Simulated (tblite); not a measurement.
# Geometry relaxation, with input and output: C3H7FSi2 (part 1 of 2)

System: C3H7FSi2, SMILES F[SiH2]C#CC[SiH3].
Method: GFN2-xTB geometry optimisation, gas phase (tblite 0.8.0).

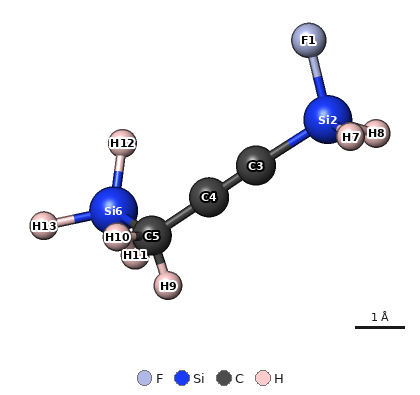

The input geometry (ball-and-stick view, seen at a tilt; atoms are numbered from 1 in the order of the input). Bond lengths as drawn: C–C 1.22 to 1.47 Å, C–H 1.10 to 1.12 Å, C–Si 1.82 to 1.86 Å, F–Si 1.70 Å and H–Si 1.45 to 1.49 Å.

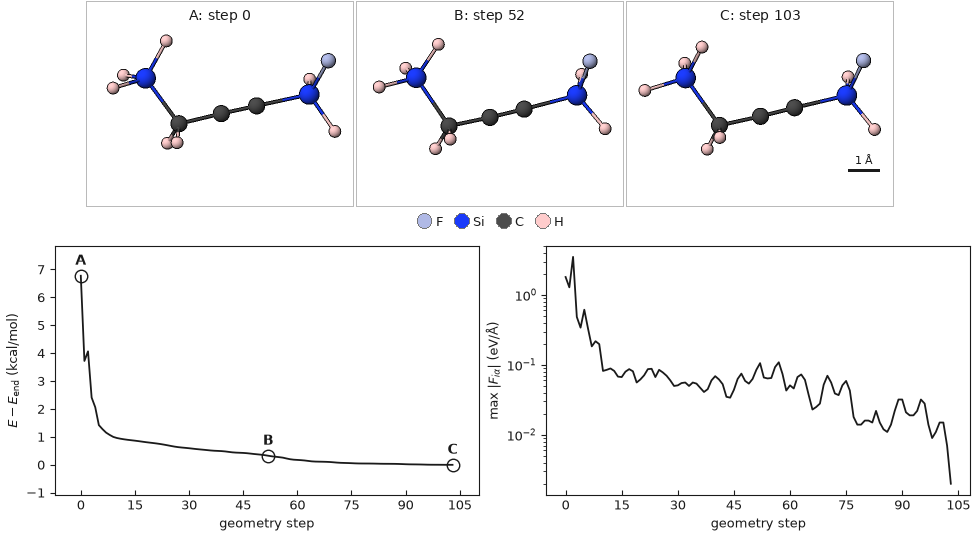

Frames of the relaxation (ball-and-stick view, seen at a tilt) above the curves, on which the letters mark them (steps are counted from 0).

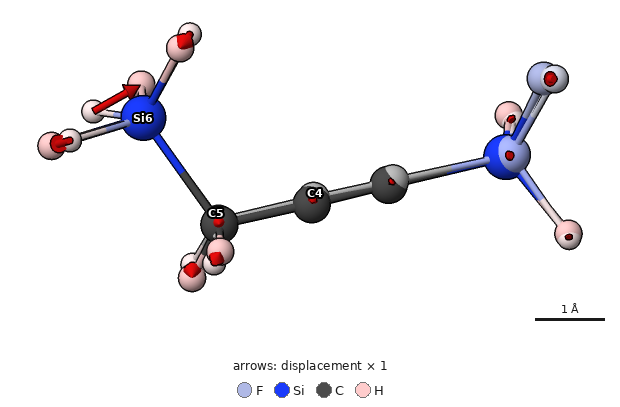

Start (faint) and end (solid) with the displacements as red arrows, at true length (ball-and-stick view, seen at a tilt). The two geometries are laid on each other by the best rigid fit. H11 moves most after the best rigid fit: 0.81 Å. By element the largest moves are H 0.81 Å, F 0.27 Å, C 0.13 Å, Si 0.13 Å. Among the contacts that change: F1–Si2 1.696 → 1.614 Å, C5–Si6 1.855 → 1.916 Å, C4–C5 1.470 → 1.437 Å, Si2–H7 1.486 → 1.457 Å. Among the angles that change: F1–Si2–H8 112.8° → 104.7°, H11–Si6–H13 103.6° → 110.4°, C5–Si6–H12 114.4° → 109.1°. The energy falls by 6.77 kcal/mol in 103 geometry steps. Largest force component: 1.8 eV/Å at the start, 0.002 eV/Å at the end. (Atoms are counted from 1 in the order of the input.)

These pictures come from the run below.

The input
```
{"job": {"kind": "relax", "xc": "GFN2-xTB", "basis": "xTB"}, "charge": 0, "multiplicity": 1}
F      3.333500     0.625200     1.640100
Si     3.047400     0.399000    -0.016600
C      1.313400    -0.106200    -0.262200
C      0.157500    -0.427200    -0.458200
C     -1.231000    -0.852400    -0.684500
Si    -2.465100     0.358100    -0.010900
H      3.966500    -0.695300    -0.423200
H      3.270000     1.601200    -0.795200
H     -1.381200    -0.887100    -1.772900
H     -1.406700    -1.896300    -0.325100
H     -2.942200     1.214800    -1.123900
H     -1.999500     1.113700     1.140100
H     -3.667100    -0.447000     0.352200
```

The first line tells a small driver script what to run in tblite; the rest is the geometry in Å.

Launch command:
```bash
OMP_NUM_THREADS=1 python <driver script> task.json out
```

Output
```
step      E/eV     max force
  0    -494.52964    1.835
  1    -494.66202    1.484
  2    -494.64710    3.642
  3    -494.71889    0.569
  4    -494.73392    0.397
  5    -494.76169    0.640
  6    -494.76791    0.346
  7    -494.77333    0.194
  8    -494.77692    0.304
  9    -494.78003    0.258
 10    -494.78173    0.110
 11    -494.78286    0.100
 12    -494.78378    0.107
 13    -494.78456    0.115
 14    -494.78521    0.079
 15    -494.78588    0.081
 16    -494.78661    0.086
 17    -494.78740    0.105
 18    -494.78817    0.098
 19    -494.78886    0.065
 20    -494.78952    0.072
 21    -494.79024    0.077
 22    -494.79105    0.097
 23    -494.79199    0.103
 24    -494.79303    0.085
 25    -494.79411    0.108
 26    -494.79513    0.089
 27    -494.79595    0.082
 28    -494.79655    0.077
 29    -494.79706    0.081
 30    -494.79763    0.074
 31    -494.79828    0.078
 32    -494.79891    0.073
 33    -494.79946    0.061
 34    -494.79998    0.068
 35    -494.80054    0.068
 36    -494.80111    0.057
 37    -494.80153    0.047
 38    -494.80179    0.049
 39    -494.80209    0.063
 40    -494.80259    0.071
 41    -494.80332    0.070
 42    -494.80402    0.061
 43    -494.80443    0.039
 44    -494.80467    0.036
 45    -494.80492    0.049
 46    -494.80533    0.070
 47    -494.80594    0.085
 48    -494.80659    0.073
 49    -494.80714    0.063
 50    -494.80769    0.067
 51    -494.80843    0.087
 52    -494.80934    0.116
 53    -494.81025    0.081
 54    -494.81086    0.078
 55    -494.81153    0.080
 56    -494.81227    0.101
 57    -494.81356    0.111
 58    -494.81472    0.097
 59    -494.81543    0.065
 60    -494.81578    0.062
 61    -494.81614    0.057
 62    -494.81664    0.081
 63    -494.81734    0.094
 64    -494.81802    0.078
 65    -494.81836    0.042
 66    -494.81850    0.026
 67    -494.81861    0.029
 68    -494.81877    0.033
 69    -494.81903    0.059
 70    -494.81947    0.082
 71    -494.81996    0.071
 72    -494.82030    0.043
 73    -494.82048    0.037
 74    -494.82064    0.052
 75    -494.82086    0.061
 76    -494.82112    0.047
 77    -494.82129    0.018
 78    -494.82135    0.016
 79    -494.82138    0.015
 80    -494.82141    0.016
 81    -494.82148    0.017
 82    -494.82160    0.020
 83    -494.82173    0.024
 84    -494.82180    0.016
 85    -494.82183    0.013
 86    -494.82186    0.013
 87    -494.82192    0.015
 88    -494.82205    0.031
 89    -494.82225    0.045
 90    -494.82248    0.042
 91    -494.82265    0.024
 92    -494.82272    0.019
 93    -494.82278    0.022
 94    -494.82287    0.029
 95    -494.82301    0.042
 96    -494.82317    0.037
 97    -494.82326    0.016
 98    -494.82329    0.010
 99    -494.82330    0.013
100    -494.82334    0.019
101    -494.82338    0.020
102    -494.82341    0.010
103    -494.82342    0.002
```

Trajectory as extended XYZ (Å, eV, eV/Å), 17 of the 104 frames kept, from step=0 to step=103
```
13
Properties=species:S:1:pos:R:3:forces:R:3 step=0 energy=-494.52964
F     3.3335    0.6252    1.6401   -0.3030  -0.1320  -1.8050
Si    3.0474    0.3990   -0.0166    0.7620  -0.3720   1.1820
C     1.3134   -0.1062   -0.2622   -1.2870  -0.3150  -0.0490
C     0.1575   -0.4272   -0.4582   -0.0280  -0.3530   0.0910
C    -1.2310   -0.8524   -0.6845    1.5080  -0.8880  -0.5430
Si   -2.4651    0.3581   -0.0109   -1.6330   0.5320   0.2850
H     3.9665   -0.6953   -0.4232   -0.2460   0.3440   0.3010
H     3.2700    1.6012   -0.7952    0.1180   0.2730   0.2070
H    -1.3812   -0.8871   -1.7729    0.1160  -0.1040   0.0940
H    -1.4067   -1.8963   -0.3251    0.3520   0.7800  -0.0530
H    -2.9422    1.2148   -1.1239    0.2470  -0.0030   0.2550
H    -1.9995    1.1137    1.1401    0.0990   0.0510   0.0170
H    -3.6671   -0.4470    0.3522    0.2970   0.1880   0.0200
13
Properties=species:S:1:pos:R:3:forces:R:3 step=6 energy=-494.76791
F     3.3182    0.6292    1.5358   -0.0170   0.0690   0.0040
Si    3.0349    0.3727   -0.0295    0.0870  -0.0090  -0.0020
C     1.2863   -0.1120   -0.2405    0.0190  -0.0330   0.0370
C     0.1558   -0.4696   -0.4537   -0.3300   0.0380  -0.0970
C    -1.2078   -0.8483   -0.7093    0.0380  -0.1330  -0.0530
Si   -2.5190    0.3622   -0.0055   -0.0200  -0.0120  -0.0280
H     3.9595   -0.6823   -0.3889    0.1070  -0.1790  -0.0160
H     3.2837    1.6112   -0.7400    0.0540   0.2130   0.0260
H    -1.3580   -0.9075   -1.7918    0.0730  -0.0440   0.0160
H    -1.3642   -1.8548   -0.3120   -0.0210   0.0290   0.0420
H    -2.9217    1.2375   -1.1095    0.0320   0.0900   0.0530
H    -1.9955    1.1143    1.1324   -0.0100  -0.0320  -0.0380
H    -3.6767   -0.4521    0.3723   -0.0130   0.0030   0.0560
13
Properties=species:S:1:pos:R:3:forces:R:3 step=13 energy=-494.78456
F     3.3109    0.6489    1.5178   -0.0010   0.0110   0.0240
Si    3.0409    0.3683   -0.0473   -0.0250   0.0080   0.0270
C     1.2827   -0.1240   -0.2409    0.0120   0.0160  -0.0510
C     0.1414   -0.4480   -0.4627   -0.0820  -0.0770  -0.0240
C    -1.2149   -0.8591   -0.7186    0.0370  -0.0030  -0.0060
Si   -2.5276    0.3546   -0.0159    0.0270   0.0030  -0.0110
H     3.9658   -0.7071   -0.3828   -0.0210   0.0020  -0.0090
H     3.2979    1.6410   -0.7082    0.0220   0.0090  -0.0010
H    -1.3455   -0.9374   -1.8025   -0.0060  -0.0430   0.0470
H    -1.3676   -1.8579   -0.2977    0.0400   0.0650  -0.0070
H    -2.9107    1.2704   -1.0920   -0.0030   0.0310   0.0070
H    -1.9951    1.1003    1.1207    0.0190  -0.0270   0.0100
H    -3.6826   -0.4497    0.3899   -0.0190   0.0060  -0.0060
13
Properties=species:S:1:pos:R:3:forces:R:3 step=19 energy=-494.78886
F     3.3030    0.6615    1.5259   -0.0390  -0.0300  -0.0330
Si    3.0354    0.3757   -0.0402    0.0100   0.0110  -0.0420
C     1.2824   -0.1214   -0.2765    0.0270   0.0370   0.0320
C     0.1399   -0.4549   -0.4767   -0.0070   0.0230  -0.0390
C    -1.2171   -0.8640   -0.7219    0.0260  -0.0390  -0.0060
Si   -2.5251    0.3562   -0.0242    0.0170   0.0130   0.0220
H     3.9475   -0.7105   -0.3848   -0.0200   0.0340   0.0320
H     3.3148    1.6498   -0.6937   -0.0020  -0.0260   0.0170
H    -1.3514   -0.9768   -1.8002   -0.0250   0.0140  -0.0260
H    -1.3597   -1.8524   -0.2807   -0.0210  -0.0260   0.0560
H    -2.9067    1.2999   -1.0772    0.0170  -0.0080  -0.0030
H    -1.9807    1.0752    1.1233    0.0260  -0.0040   0.0240
H    -3.6866   -0.4379    0.3865   -0.0090   0.0020  -0.0350
13
Properties=species:S:1:pos:R:3:forces:R:3 step=26 energy=-494.79513
F     3.2547    0.6546    1.5244   -0.0350  -0.0030   0.0220
Si    3.0213    0.3927   -0.0502    0.0370   0.0040  -0.0090
C     1.2707   -0.0907   -0.3136   -0.0100   0.0120  -0.0170
C     0.1395   -0.4547   -0.5255    0.0370   0.0070   0.0480
C    -1.2158   -0.8855   -0.7251   -0.0780   0.0410   0.0120
Si   -2.4996    0.3579   -0.0238   -0.0710   0.0410   0.0320
H     3.9229   -0.7063   -0.3686    0.0230  -0.0040  -0.0110
H     3.3439    1.6680   -0.6757   -0.0150   0.0020  -0.0170
H    -1.3838   -1.0362   -1.7931   -0.0240  -0.0310  -0.0220
H    -1.3528   -1.8483   -0.2280    0.0350  -0.0400  -0.0170
H    -2.8757    1.3319   -1.0527    0.0770  -0.0160   0.0050
H    -1.9368    1.0302    1.1457   -0.0120  -0.0180  -0.0170
H    -3.6928   -0.4132    0.3461    0.0350   0.0050  -0.0100
13
Properties=species:S:1:pos:R:3:forces:R:3 step=32 energy=-494.79891
F     3.2093    0.6462    1.5248   -0.0030   0.0090   0.0000
Si    3.0178    0.3994   -0.0588   -0.0560  -0.0140   0.0200
C     1.2632   -0.0687   -0.3384   -0.0310  -0.0370  -0.0310
C     0.1341   -0.4494   -0.5360    0.0080   0.0060  -0.0330
C    -1.2228   -0.8924   -0.7213    0.0130  -0.0080   0.0220
Si   -2.4954    0.3631   -0.0165    0.0370  -0.0490  -0.0330
H     3.9231   -0.7013   -0.3633    0.0100   0.0080  -0.0130
H     3.3510    1.6762   -0.6744   -0.0010   0.0060  -0.0110
H    -1.4111   -1.0707   -1.7840    0.0400   0.0430   0.0440
H    -1.3368   -1.8522   -0.2103   -0.0080   0.0070   0.0080
H    -2.8218    1.3505   -1.0477    0.0340   0.0060   0.0120
H    -1.9183    1.0051    1.1618   -0.0380  -0.0020   0.0080
H    -3.6968   -0.4052    0.3238   -0.0060   0.0250   0.0060
```

Time and hardware: the GFN2-xTB geometry optimisation behind this (13 atoms in its input) took 0.97 s of wall time on one thread of Arm Neoverse N1, with a peak memory of 0.18 GiB. The host was shared with other jobs.
